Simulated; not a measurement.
# Mg_i in AlN: formation energy and charge states

A Mg interstitial, placed in a void of the lattice (Mg_i) in AlN (F4̄3m), in a supercell of 54 atoms. The energies are r²SCAN results of an electronic-structure code. Formation energies are given with chemical potentials of the pure elements. The solid line is the lowest formation energy, dotted lines continue each charge state, and the slope is the charge.

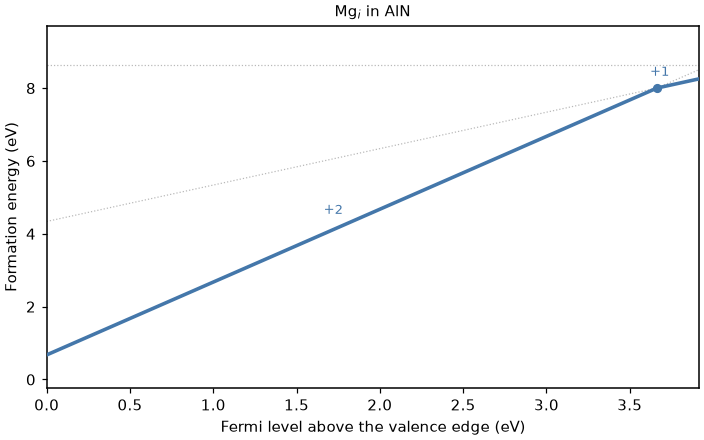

**Which charge state is the lowest with the Fermi level 3.1 eV above the valence edge, and what does the defect cost there?** +2, at 6.87 eV.

**Where is the level ε(+2/+1)?** 3.66 eV above the valence edge, which is 0.25 eV below the conduction edge.

**Does it act as a donor or an acceptor when the Fermi level is in the middle of the gap?** As a donor: it is positively charged.

Charge states from +2 to 0 were run. Only this site was run; in some charge states another one may be lower. The corrections for finite cell size reach 1.75 eV. The gap is 3.92 eV in r²SCAN, as a rule still less than the measured one. The chemical potential of Mg is that of the pure element; where a compound with the host's elements holds it more firmly, the true limit is lower, which raises all these energies alike and leaves the levels alone. Whether AlN takes this structure at room conditions isn't tested here.

Values given without a source come from calculations.

Wall times in the study that this comes from, which may hold more runs than are used here, all on 4 threads of Arm Neoverse V2, shared host:

| run | level | formula | atoms | charge | k-mesh | cutoff | runs | wall time |
| --- | --- | --- | --- | --- | --- | --- | --- | --- |
| relaxation of atoms | r2SCAN | MgAl27N27 | 55 | 0 | 1×1×1 | 500 eV | 1 | 63 s |
| relaxation of atoms | r2SCAN, spin-polarised | MgAl27N27 | 55 | +1 | 1×1×1 | 500 eV | 1 | 3 min |
| relaxation of atoms | r2SCAN | MgAl27N27 | 55 | +2 | 1×1×1 | 500 eV | 1 | 39 s |
| relaxation of atoms | r2SCAN, spin-polarised | MgAl27N27 | 55 | 0 | 1×1×1 | 500 eV | 1 | 2.4 min |
| relaxation of atoms and bands | r2SCAN | AlN | 2 | 0 | 3×3×3 | 500 eV | 1 | 1.8 s |
| SCF, from a saved state | r2SCAN | MgAl27N27 | 55 | 0 | 2×2×2 | 500 eV | 3 | 31 to 44 s each |
| SCF and fields at the nuclei, from a saved state | r2SCAN, spin-polarised | MgAl27N27 | 55 | +1 | 2×2×2 | 500 eV | 1 | 1.7 min |
| SCF, from a saved state | r2SCAN | MgAl27N27 | 55 | +2 | 2×2×2 | 500 eV | 1 | 37 s |
| SCF and fields at the nuclei, from a saved state | r2SCAN, spin-polarised | MgAl27N27 | 55 | 0 | 2×2×2 | 500 eV | 1 | 1.8 min |
| SCF and bands | r2SCAN | AlN | 2 | 0 | 6×6×6 | 500 eV | 1 | 1.3 s |
| place-levels (post-processing) | r2SCAN | MgAl27N27 | 55 | 0 | – | – | 1 | 0.29 s |

Each time is that of one step. Some steps read the files of earlier runs, which need not all be listed here.
